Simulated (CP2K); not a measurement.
# Methoxycyclopropane: bond lengths and angles

Methoxycyclopropane (C₄H₈O), its geometry optimised with PBE in CP2K. Hydrogen atoms carry no label.

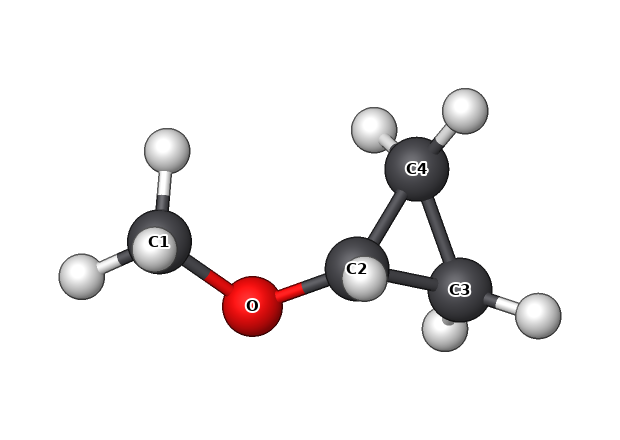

The atoms other than hydrogen don't lie in one plane. Among the bonds without hydrogen the shortest is an O–C bond with 1.410 Å, the longest a C–C bond with 1.522 Å.

```
 bond  length (Å)
 C1–O       1.432
 O–C2       1.410
C2–C3       1.495
C2–C4       1.513
C3–C4       1.522
```

```
   angle  degrees
 C1–O–C2    111.4
 O–C2–C3    116.4
 O–C2–C4    119.2
C3–C2–C4     60.8
C2–C3–C4     60.2
C2–C4–C3     59.0
```

Run time: 4.7 min on 2 threads of Arm Neoverse V2, shared host (CP2K, relaxation, PBE, C4H8O, 13 atoms, basis TZV2P-MOLOPT).
